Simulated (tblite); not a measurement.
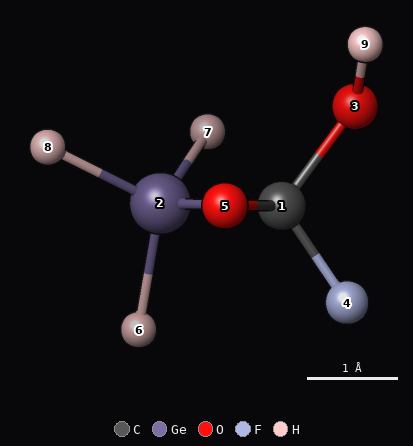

**Figure 1.** The starting structure (ball-and-stick view, seen at a tilt; atoms are numbered from 1 in the order of the input). Sticks mark near contacts.

Geometry relaxation, with input and output: CH4FGeO2

- system: CH4FGeO2, multiplicity 2, SMILES [O][C](O)(F)[GeH3]
- method: GFN1-xTB geometry optimisation, gas phase (tblite 0.8.0)

Log
```
step      E/eV     max force
  0    -555.15469    8.168
  1    -556.08665    2.471
  2    -556.22798    1.133
  3    -556.26303    0.627
  4    -556.27040    0.255
  5    -556.27518    0.274
  6    -556.27932    0.275
  7    -556.28197    0.209
  8    -556.28415    0.124
  9    -556.28556    0.125
 10    -556.28688    0.107
 11    -556.28798    0.105
 12    -556.28878    0.086
 13    -556.28936    0.090
 14    -556.28998    0.093
 15    -556.29081    0.127
 16    -556.29176    0.116
 17    -556.29264    0.112
 18    -556.29341    0.098
 19    -556.29413    0.081
 20    -556.29482    0.097
 21    -556.29545    0.091
 22    -556.29597    0.076
 23    -556.29647    0.082
 24    -556.29703    0.091
 25    -556.29769    0.090
 26    -556.29857    0.099
 27    -556.29979    0.169
 28    -556.30131    0.207
 29    -556.30281    0.168
 30    -556.30334    0.181
 31    -556.30392    0.254
 32    -556.30458    0.058
 33    -556.30484    0.045
 34    -556.30555    0.047
 35    -556.30583    0.036
 36    -556.30612    0.044
 37    -556.30629    0.080
 38    -556.30648    0.047
 39    -556.30679    0.069
 40    -556.30739    0.064
 41    -556.30780    0.079
 42    -556.30808    0.085
 43    -556.30876    0.092
 44    -556.30920    0.087
 45    -556.31021    0.096
 46    -556.31138    0.096
 47    -556.31287    0.094
 48    -556.31396    0.079
 49    -556.31452    0.054
 50    -556.31492    0.076
 51    -556.31545    0.137
 52    -556.31638    0.151
 53    -556.31843    0.146
 54    -556.31952    0.074
 55    -556.31986    0.041
 56    -556.31998    0.033
 57    -556.32006    0.042
 58    -556.32018    0.035
 59    -556.32034    0.035
 60    -556.32058    0.068
 61    -556.32092    0.082
 62    -556.32123    0.072
 63    -556.32151    0.057
 64    -556.32170    0.040
 65    -556.32181    0.093
 66    -556.32203    0.032
 67    -556.32212    0.020
 68    -556.32216    0.024
 69    -556.32220    0.027
 70    -556.32224    0.022
 71    -556.32231    0.023
 72    -556.32237    0.018
 73    -556.32240    0.016
 74    -556.32242    0.014
 75    -556.32243    0.009
 76    -556.32244    0.006
```

Trajectory as extended XYZ (Å, eV, eV/Å), 27 frames, from step=0 to step=76
```
9
Properties=species:S:1:pos:R:3:forces:R:3 step=0 energy=-555.15469
C    -0.3357   -0.3967   -0.2444    3.8280  -6.3180  -3.4850
Ge   -1.2511   -0.2042    1.4547   -0.7530   0.1430   1.7250
O     0.9400    0.1164   -0.1360    0.1310   1.2990   0.9900
F    -0.9713    0.2456   -1.1805   -1.2540   1.6720  -0.7180
O    -0.2968   -1.7453   -0.5874   -0.8240   3.8330   2.3210
H    -2.6869    0.1379    1.1959    0.0980  -0.1290  -0.1340
H    -0.6344    0.9551    2.2251   -0.0210  -0.3460  -0.3520
H    -1.1198   -1.4757    2.2349    0.0230   0.1620  -0.1590
H     1.7585   -0.4036   -0.2795   -1.2290  -0.3140  -0.1880
9
Properties=species:S:1:pos:R:3:forces:R:3 step=3 energy=-556.26303
C    -0.2205   -0.5022   -0.3544   -0.2660  -0.5090  -0.2520
Ge   -1.2753   -0.1892    1.5062   -0.0820   0.0130   0.0330
O     0.9455    0.1517   -0.1031    0.0070  -0.0130  -0.0540
F    -1.0018    0.2987   -1.1855    0.2530   0.0330   0.2040
O    -0.3143   -1.7208   -0.5312    0.3170   0.5190   0.1010
H    -2.6887    0.1319    1.1907   -0.1600  -0.0550  -0.0300
H    -0.6330    0.9464    2.2157    0.0930   0.1140   0.0800
H    -1.1195   -1.4751    2.2330   -0.0260  -0.0180   0.0430
H     1.7102   -0.4119   -0.2885   -0.1360  -0.0830  -0.1240
9
Properties=species:S:1:pos:R:3:forces:R:3 step=6 energy=-556.27932
C    -0.2228   -0.5094   -0.3679    0.1280   0.1370   0.2020
Ge   -1.2831   -0.1844    1.5130   -0.0300   0.0460   0.0320
O     0.9425    0.1511   -0.1059    0.0300   0.0140  -0.0110
F    -0.9872    0.3061   -1.1733   -0.0440   0.0420  -0.0700
O    -0.2923   -1.7186   -0.5304    0.0700  -0.1560  -0.1390
H    -2.7027    0.1265    1.1890   -0.0710  -0.0480   0.0260
H    -0.6264    0.9544    2.2217   -0.0090   0.0090   0.0230
H    -1.1223   -1.4759    2.2369   -0.0410   0.0380   0.0320
H     1.6971   -0.4203   -0.3001   -0.0320  -0.0820  -0.0950
9
Properties=species:S:1:pos:R:3:forces:R:3 step=9 energy=-556.28556
C    -0.2155   -0.5092   -0.3597    0.0240  -0.0210  -0.0510
Ge   -1.2913   -0.1775    1.5192   -0.0040  -0.0030  -0.0290
O     0.9471    0.1517   -0.1075    0.0900  -0.0120   0.0660
F    -0.9820    0.3121   -1.1704   -0.0450  -0.0540   0.0370
O    -0.2709   -1.7195   -0.5421   -0.0240   0.1220   0.0020
H    -2.7179    0.1176    1.1912    0.0210  -0.0320   0.0380
H    -0.6242    0.9598    2.2275   -0.0570  -0.0320  -0.0210
H    -1.1290   -1.4712    2.2431   -0.0360   0.0580   0.0230
H     1.6864   -0.4342   -0.3183    0.0320  -0.0260  -0.0650
9
Properties=species:S:1:pos:R:3:forces:R:3 step=12 energy=-556.28878
C    -0.2070   -0.5049   -0.3579   -0.0240   0.0190  -0.0390
Ge   -1.2951   -0.1747    1.5175    0.0230  -0.0290  -0.0420
O     0.9598    0.1490   -0.1006   -0.0210  -0.0520  -0.0110
F    -0.9854    0.3099   -1.1649    0.0460   0.0500   0.0530
O    -0.2634   -1.7117   -0.5499   -0.0080  -0.0350   0.0330
H    -2.7236    0.1086    1.1977   -0.0080  -0.0070   0.0090
H    -0.6315    0.9588    2.2279   -0.0350   0.0220  -0.0030
H    -1.1377   -1.4611    2.2502   -0.0140   0.0010   0.0370
H     1.6865   -0.4445   -0.3371    0.0400   0.0320  -0.0370
9
Properties=species:S:1:pos:R:3:forces:R:3 step=15 energy=-556.29081
C    -0.2037   -0.5036   -0.3615    0.0420  -0.0660   0.1000
Ge   -1.2944   -0.1773    1.5110   -0.0150   0.0040   0.0450
O     0.9663    0.1404   -0.0979    0.0150   0.0180  -0.0320
F    -0.9809    0.3177   -1.1547    0.0240   0.0660  -0.0420
O    -0.2622   -1.7107   -0.5500   -0.0580  -0.0460  -0.0450
H    -2.7275    0.1017    1.2033    0.0050  -0.0060  -0.0110
H    -0.6426    0.9612    2.2269   -0.0280   0.0150  -0.0170
H    -1.1452   -1.4546    2.2609    0.0050  -0.0160   0.0260
H     1.6929   -0.4453   -0.3551    0.0090   0.0320  -0.0240
9
Properties=species:S:1:pos:R:3:forces:R:3 step=18 energy=-556.29341
C    -0.1957   -0.5094   -0.3555   -0.0090   0.0050  -0.0230
Ge   -1.2961   -0.1813    1.5087   -0.0380   0.0020   0.0900
O     0.9771    0.1284   -0.0980    0.0180  -0.0070   0.0360
F    -0.9680    0.3362   -1.1426    0.0340  -0.0610   0.0150
O    -0.2686   -1.7138   -0.5563   -0.0510   0.0550  -0.0340
H    -2.7327    0.0904    1.2088    0.0140  -0.0100  -0.0450
H    -0.6627    0.9681    2.2228    0.0020   0.0240  -0.0210
H    -1.1552   -1.4477    2.2807    0.0260  -0.0160   0.0040
H     1.7044   -0.4414   -0.3857    0.0020   0.0080  -0.0210
9
Properties=species:S:1:pos:R:3:forces:R:3 step=21 energy=-556.29545
C    -0.1900   -0.5120   -0.3522   -0.0360   0.0470  -0.0310
Ge   -1.3021   -0.1840    1.5200    0.0300  -0.0090  -0.0220
O     0.9875    0.1176   -0.0923   -0.0170  -0.0590   0.0670
F    -0.9540    0.3442   -1.1329   -0.0220   0.0180  -0.0020
O    -0.2810   -1.7116   -0.5665    0.0170   0.0000   0.0210
H    -2.7351    0.0802    1.2054   -0.0100  -0.0120  -0.0460
H    -0.6775    0.9780    2.2168    0.0180   0.0390   0.0100
H    -1.1583   -1.4457    2.2970    0.0300  -0.0210   0.0160
H     1.7131   -0.4370   -0.4124   -0.0090  -0.0030  -0.0130
9
Properties=species:S:1:pos:R:3:forces:R:3 step=24 energy=-556.29703
C    -0.1905   -0.5109   -0.3526    0.0070  -0.0460   0.0780
Ge   -1.3024   -0.1872    1.5265    0.0220   0.0190  -0.0330
O     0.9932    0.1010   -0.0775   -0.0100   0.0090   0.0330
F    -0.9458    0.3542   -1.1264   -0.0090   0.0550  -0.0260
O    -0.2914   -1.7090   -0.5717   -0.0080  -0.0160  -0.0150
H    -2.7362    0.0701    1.1949    0.0390  -0.0290  -0.0180
H    -0.6873    0.9909    2.2125   -0.0080  -0.0220  -0.0060
H    -1.1551   -1.4471    2.3118    0.0240   0.0370  -0.0130
H     1.7181   -0.4326   -0.4346   -0.0570  -0.0070  -0.0010
9
Properties=species:S:1:pos:R:3:forces:R:3 step=27 energy=-556.29979
C    -0.1969   -0.5133   -0.3395   -0.0090  -0.0130  -0.0140
Ge   -1.2957   -0.1887    1.5282   -0.0230   0.0110   0.0020
O     0.9948    0.0762   -0.0450   -0.0060   0.0280  -0.0200
F    -0.9359    0.3753   -1.1222    0.1100  -0.0650   0.1110
O    -0.3091   -1.7068   -0.5802   -0.0460   0.0340  -0.0120
H    -2.7271    0.0505    1.1704    0.0520  -0.0380   0.0030
H    -0.6988    1.0063    2.2054   -0.0160  -0.0620  -0.0310
H    -1.1400   -1.4432    2.3269    0.0190   0.0950  -0.0540
H     1.7113   -0.4267   -0.4612   -0.0820   0.0100   0.0140
9
Properties=species:S:1:pos:R:3:forces:R:3 step=30 energy=-556.30334
C    -0.2045   -0.5184   -0.3213    0.0030   0.0650  -0.0480
Ge   -1.2890   -0.1883    1.5275   -0.0110  -0.0080  -0.0200
O     0.9952    0.0485   -0.0085   -0.0920   0.0420   0.0770
F    -0.9095    0.3971   -1.1031    0.0020  -0.0070   0.0450
O    -0.3372   -1.7037   -0.5918   -0.0190  -0.0110   0.0240
H    -2.7091    0.0199    1.1401   -0.0770  -0.0170  -0.0080
H    -0.7145    1.0161    2.1925    0.0250   0.0260  -0.0020
H    -1.1171   -1.4244    2.3376    0.0250  -0.0120   0.0080
H     1.6884   -0.4173   -0.4899    0.1440  -0.0780  -0.0770
9
Properties=species:S:1:pos:R:3:forces:R:3 step=33 energy=-556.30484
C    -0.2014   -0.5188   -0.3196    0.0150   0.0010   0.0090
Ge   -1.2909   -0.1909    1.5296   -0.0170   0.0110  -0.0110
O     1.0039    0.0324   -0.0004    0.0180  -0.0270  -0.0170
F    -0.8977    0.4087   -1.0910   -0.0110   0.0210   0.0030
O    -0.3476   -1.7013   -0.5970   -0.0160   0.0170   0.0130
H    -2.7129    0.0070    1.1353   -0.0380  -0.0240   0.0010
H    -0.7274    1.0251    2.1872    0.0150  -0.0010  -0.0120
H    -1.1167   -1.4196    2.3524    0.0260   0.0040  -0.0070
H     1.6932   -0.4132   -0.5135    0.0080  -0.0010   0.0210
9
Properties=species:S:1:pos:R:3:forces:R:3 step=36 energy=-556.30612
C    -0.1996   -0.5214   -0.3057   -0.0120  -0.0010  -0.0030
Ge   -1.2938   -0.1923    1.5300   -0.0190   0.0040   0.0110
O     1.0197   -0.0106    0.0246   -0.0140   0.0190   0.0120
F    -0.8695    0.4407   -1.0645    0.0090   0.0180  -0.0110
O    -0.3821   -1.6933   -0.6065   -0.0080   0.0050  -0.0010
H    -2.7152   -0.0316    1.1130    0.0000  -0.0240   0.0240
H    -0.7497    1.0422    2.1697    0.0010   0.0020  -0.0180
H    -1.0972   -1.4030    2.3753    0.0150   0.0090  -0.0200
H     1.6900   -0.4011   -0.5529    0.0290  -0.0330   0.0060
9
Properties=species:S:1:pos:R:3:forces:R:3 step=39 energy=-556.30679
C    -0.2015   -0.5203   -0.3005   -0.0050   0.0530  -0.0210
Ge   -1.2992   -0.1898    1.5298    0.0360  -0.0100  -0.0170
O     1.0228   -0.0224    0.0315   -0.0370   0.0370   0.0440
F    -0.8609    0.4531   -1.0586    0.0180   0.0040  -0.0030
O    -0.3960   -1.6883   -0.6074   -0.0110  -0.0380  -0.0160
H    -2.7196   -0.0500    1.1094   -0.0230  -0.0070   0.0250
H    -0.7514    1.0460    2.1598   -0.0140   0.0310  -0.0070
H    -1.0823   -1.3954    2.3735    0.0090  -0.0210   0.0050
H     1.6906   -0.4034   -0.5545    0.0270  -0.0490  -0.0110
9
Properties=species:S:1:pos:R:3:forces:R:3 step=42 energy=-556.30808
C    -0.2069   -0.5115   -0.3073    0.0180  -0.0200  -0.0050
Ge   -1.3019   -0.1850    1.5248    0.0300  -0.0160  -0.0160
O     1.0144   -0.0043    0.0253    0.0360  -0.0150  -0.0330
F    -0.8696    0.4500   -1.0730    0.0190  -0.0060  -0.0080
O    -0.3908   -1.6861   -0.6015   -0.0040   0.0390  -0.0250
H    -2.7309   -0.0518    1.1286   -0.0010   0.0110   0.0240
H    -0.7369    1.0428    2.1557   -0.0380   0.0300  -0.0070
H    -1.0708   -1.3993    2.3511    0.0110  -0.0240   0.0220
H     1.6958   -0.4253   -0.5207   -0.0700   0.0020   0.0480
9
Properties=species:S:1:pos:R:3:forces:R:3 step=45 energy=-556.31021
C    -0.2077   -0.5025   -0.3066   -0.0290   0.0020  -0.0350
Ge   -1.3008   -0.1859    1.5169   -0.0560   0.0030   0.0780
O     1.0199   -0.0166    0.0371   -0.0230  -0.0780  -0.0240
F    -0.8454    0.4753   -1.0697   -0.0150   0.0330  -0.0240
O    -0.4139   -1.6707   -0.6146    0.0630   0.0320  -0.0090
H    -2.7456   -0.0879    1.1476    0.0920   0.0090   0.0250
H    -0.7555    1.0642    2.1309   -0.0580  -0.0330  -0.0220
H    -1.0382   -1.3939    2.3502    0.0120   0.0390  -0.0100
H     1.6898   -0.4525   -0.5088    0.0150  -0.0080   0.0220
9
Properties=species:S:1:pos:R:3:forces:R:3 step=48 energy=-556.31396
C    -0.2126   -0.4848   -0.3080   -0.0200   0.0490  -0.0400
Ge   -1.3061   -0.1893    1.5174    0.0270   0.0240   0.0240
O     1.0303   -0.0633    0.0652   -0.0380  -0.0360  -0.0060
F    -0.7926    0.5367   -1.0607   -0.0220   0.0100   0.0320
O    -0.4595   -1.6354   -0.6486    0.0200  -0.0620  -0.0440
H    -2.7559   -0.1641    1.1832   -0.0130   0.0070  -0.0250
H    -0.8133    1.1060    2.0743   -0.0250  -0.0320   0.0310
H    -0.9705   -1.3729    2.3568    0.0260   0.0510   0.0110
H     1.6830   -0.5034   -0.4968    0.0450  -0.0120   0.0180
9
Properties=species:S:1:pos:R:3:forces:R:3 step=51 energy=-556.31545
C    -0.2188   -0.4765   -0.3107    0.0300  -0.1330  -0.0100
Ge   -1.3065   -0.1890    1.5180   -0.0280  -0.0110  -0.0510
O     1.0337   -0.1054    0.0860   -0.0140   0.0410  -0.0250
F    -0.7612    0.5783   -1.0435   -0.0080  -0.0460   0.0250
O    -0.4895   -1.6171   -0.6749   -0.0270   0.1070  -0.0490
H    -2.7588   -0.2133    1.1911    0.0020   0.0030  -0.0180
H    -0.8536    1.1273    2.0458    0.0090   0.0330   0.0630
H    -0.9242   -1.3473    2.3677    0.0310   0.0190   0.0340
H     1.6814   -0.5275   -0.4964    0.0050  -0.0120   0.0310
9
Properties=species:S:1:pos:R:3:forces:R:3 step=54 energy=-556.31952
C    -0.2228   -0.4754   -0.3303    0.0130  -0.0560   0.0240
Ge   -1.3067   -0.1853    1.5108   -0.0450  -0.0150   0.0020
O     1.0278   -0.1349    0.0947    0.0610   0.0420   0.0000
F    -0.7435    0.6111   -1.0260   -0.0300   0.0390  -0.0390
O    -0.5118   -1.5945   -0.7338   -0.0230   0.0130  -0.0080
H    -2.7653   -0.2570    1.2085    0.0350  -0.0180  -0.0050
H    -0.9016    1.1497    2.0383    0.0110   0.0050   0.0130
H    -0.8584   -1.3066    2.3815   -0.0100   0.0120   0.0090
H     1.6849   -0.5775   -0.4607   -0.0130  -0.0230   0.0040
9
Properties=species:S:1:pos:R:3:forces:R:3 step=57 energy=-556.32006
C    -0.2209   -0.4734   -0.3333   -0.0050   0.0410  -0.0060
Ge   -1.3108   -0.1837    1.5086    0.0160  -0.0020   0.0040
O     1.0296   -0.1284    0.0907    0.0000   0.0000  -0.0230
F    -0.7460    0.6146   -1.0297    0.0000   0.0050   0.0070
O    -0.5091   -1.5906   -0.7398   -0.0020  -0.0160   0.0110
H    -2.7695   -0.2637    1.2194    0.0040  -0.0110  -0.0220
H    -0.9027    1.1507    2.0378   -0.0010  -0.0010   0.0030
H    -0.8523   -1.3015    2.3777   -0.0060  -0.0030   0.0170
H     1.6845   -0.5943   -0.4483   -0.0050  -0.0130   0.0090
9
Properties=species:S:1:pos:R:3:forces:R:3 step=60 energy=-556.32058
C    -0.2215   -0.4660   -0.3407   -0.0030  -0.0280   0.0000
Ge   -1.3095   -0.1831    1.5075    0.0220   0.0150  -0.0040
O     1.0284   -0.1128    0.0787   -0.0240   0.0130  -0.0220
F    -0.7560    0.6154   -1.0379    0.0080  -0.0250   0.0200
O    -0.5010   -1.5895   -0.7392   -0.0060   0.0650   0.0190
H    -2.7685   -0.2660    1.2233   -0.0080  -0.0040  -0.0260
H    -0.8988    1.1485    2.0431   -0.0100  -0.0020  -0.0040
H    -0.8513   -1.3007    2.3757    0.0050  -0.0200   0.0210
H     1.6809   -0.6164   -0.4275    0.0130  -0.0150  -0.0040
9
Properties=species:S:1:pos:R:3:forces:R:3 step=63 energy=-556.32151
C    -0.2208   -0.4584   -0.3466    0.0080  -0.0410   0.0170
Ge   -1.3025   -0.1846    1.5107   -0.0110  -0.0050   0.0140
O     1.0321   -0.1029    0.0583   -0.0270   0.0270   0.0150
F    -0.7645    0.6213   -1.0340   -0.0110   0.0020   0.0080
O    -0.5038   -1.5822   -0.7419    0.0040   0.0460   0.0180
H    -2.7585   -0.2768    1.2037    0.0240  -0.0010  -0.0020
H    -0.9067    1.1492    2.0534   -0.0120  -0.0010  -0.0120
H    -0.8516   -1.2954    2.3968   -0.0060   0.0090  -0.0260
H     1.6789   -0.6406   -0.4175    0.0320  -0.0350  -0.0320
9
Properties=species:S:1:pos:R:3:forces:R:3 step=66 energy=-556.32203
C    -0.2191   -0.4538   -0.3414    0.0060   0.0270   0.0050
Ge   -1.3019   -0.1865    1.5134   -0.0070  -0.0060  -0.0020
O     1.0403   -0.1185    0.0597   -0.0270   0.0030   0.0100
F    -0.7508    0.6411   -1.0185   -0.0070  -0.0040   0.0240
O    -0.5206   -1.5679   -0.7483    0.0090  -0.0200   0.0030
H    -2.7525   -0.3053    1.1942    0.0150   0.0020   0.0000
H    -0.9294    1.1582    2.0419   -0.0060   0.0170   0.0020
H    -0.8410   -1.2818    2.4126    0.0000   0.0030  -0.0240
H     1.6775   -0.6558   -0.4306    0.0180  -0.0210  -0.0170
9
Properties=species:S:1:pos:R:3:forces:R:3 step=69 energy=-556.32220
C    -0.2195   -0.4510   -0.3393    0.0000  -0.0140   0.0020
Ge   -1.3025   -0.1862    1.5128    0.0050   0.0110   0.0020
O     1.0418   -0.1283    0.0641    0.0240  -0.0050  -0.0120
F    -0.7437    0.6510   -1.0099   -0.0070   0.0040   0.0080
O    -0.5269   -1.5615   -0.7533   -0.0010  -0.0020   0.0020
H    -2.7506   -0.3200    1.1937   -0.0040   0.0040  -0.0040
H    -0.9406    1.1643    2.0348   -0.0090   0.0080   0.0000
H    -0.8306   -1.2736    2.4138    0.0050  -0.0120  -0.0090
H     1.6752   -0.6653   -0.4337   -0.0130   0.0070   0.0100
9
Properties=species:S:1:pos:R:3:forces:R:3 step=72 energy=-556.32237
C    -0.2186   -0.4486   -0.3391    0.0020  -0.0030   0.0050
Ge   -1.3012   -0.1842    1.5136    0.0060   0.0060   0.0030
O     1.0448   -0.1263    0.0569    0.0070   0.0120   0.0120
F    -0.7472    0.6554   -1.0028   -0.0080   0.0070  -0.0080
O    -0.5272   -1.5584   -0.7537   -0.0080  -0.0100  -0.0010
H    -2.7474   -0.3264    1.1892   -0.0020   0.0070   0.0010
H    -0.9478    1.1696    2.0352   -0.0110  -0.0080  -0.0010
H    -0.8257   -1.2724    2.4124    0.0030  -0.0020  -0.0040
H     1.6728   -0.6792   -0.4288    0.0100  -0.0090  -0.0070
9
Properties=species:S:1:pos:R:3:forces:R:3 step=75 energy=-556.32243
C    -0.2182   -0.4500   -0.3395    0.0010   0.0060  -0.0010
Ge   -1.3004   -0.1833    1.5137   -0.0030  -0.0060  -0.0040
O     1.0443   -0.1195    0.0536   -0.0040   0.0020   0.0040
F    -0.7537    0.6491   -1.0069    0.0010  -0.0020  -0.0010
O    -0.5220   -1.5628   -0.7495   -0.0020  -0.0020   0.0050
H    -2.7482   -0.3161    1.1910    0.0010   0.0040  -0.0010
H    -0.9429    1.1671    2.0391   -0.0030   0.0000   0.0050
H    -0.8305   -1.2787    2.4067    0.0040   0.0020  -0.0010
H     1.6743   -0.6763   -0.4252    0.0050  -0.0040  -0.0050
9
Properties=species:S:1:pos:R:3:forces:R:3 step=76 energy=-556.32244
C    -0.2182   -0.4503   -0.3391    0.0010   0.0020  -0.0010
Ge   -1.3003   -0.1835    1.5136   -0.0040  -0.0030  -0.0020
O     1.0443   -0.1197    0.0540   -0.0020   0.0000  -0.0010
F    -0.7541    0.6485   -1.0069    0.0040  -0.0020   0.0000
O    -0.5222   -1.5633   -0.7487    0.0010   0.0010   0.0050
H    -2.7479   -0.3148    1.1904   -0.0010   0.0020  -0.0020
H    -0.9428    1.1667    2.0395   -0.0020   0.0010   0.0050
H    -0.8310   -1.2792    2.4064    0.0040   0.0010   0.0000
H     1.6749   -0.6749   -0.4263   -0.0010  -0.0010  -0.0020
```

This output came from the following input.

The input
```
{"job": {"kind": "relax", "xc": "GFN1-xTB", "basis": "xTB"}, "charge": 0, "multiplicity": 2}
C     -0.335668    -0.396727    -0.244426
Ge    -1.251074    -0.204181     1.454730
O      0.940042     0.116408    -0.136003
F     -0.971280     0.245614    -1.180460
O     -0.296837    -1.745263    -0.587402
H     -2.686886     0.137901     1.195935
H     -0.634391     0.955144     2.225121
H     -1.119777    -1.475745     2.234935
H      1.758497    -0.403618    -0.279456
```

The first line tells a small driver script what to run in tblite; the rest is the geometry in Å.

Launched with:
```bash
OMP_NUM_THREADS=1 python <driver script> task.json out
```

Results in brief

| quantity | value |
| --- | --- |
| outcome | converged |
| total energy | −556.3224 eV |
| hardware | 1 CPU thread, shared host |
| wall time | 2.5 s |
| peak memory | 0.18 GiB |

Hardware used: one thread of Arm Neoverse V1. The machine was shared with other jobs.
